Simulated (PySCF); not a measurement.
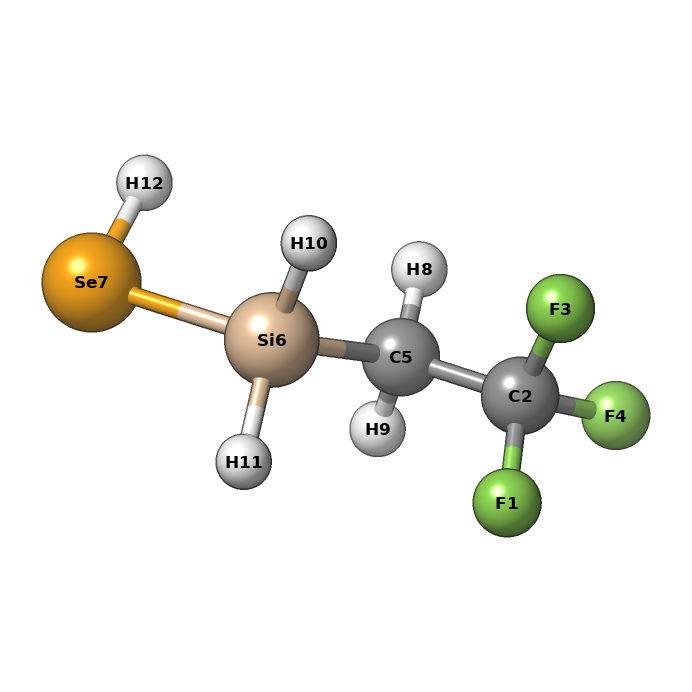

The computed structure is the end point of a GFN2-xTB optimisation. No frequency run is at hand to confirm it as a minimum. Method: B3LYP/pcJ-1 (pcSseg-1 on Se) indirect spin-spin coupling, non-relativistic, gas phase (PySCF 2.14.0). Isotopes: 13C, 19F, 1H, 29Si.

Give the spin–spin coupling constants of these pairs, with the number of bonds between them: C5/Si6, F1/F3, Si6/H12, Si6/H9, F3/H9.

```json
{"pair": "C5, Si6", "bonds apart": "1", "J (Hz)": "−43.9"}
{"pair": "F1, F3", "bonds apart": "2", "J (Hz)": "65.5"}
{"pair": "Si6, H12", "bonds apart": "2", "J (Hz)": "4.2"}
{"pair": "Si6, H9", "bonds apart": "2", "J (Hz)": "6.1"}
{"pair": "F3, H9", "bonds apart": "3", "J (Hz)": "32.1"}
```

Density functionals are unreliable for couplings to fluorine, so those rows may be far off.

The geometry is semi-empirical. Around Se, Si such bond lengths and angles can be off by a tenth of an ångström or more and by several degrees, and values that hang on the shape move with them.

Cost: the PySCF run behind this (12 atoms in its input) took 2.6 min on one thread of Arm Neoverse N1, with a peak memory of 1 GiB. The host was shared with other jobs.
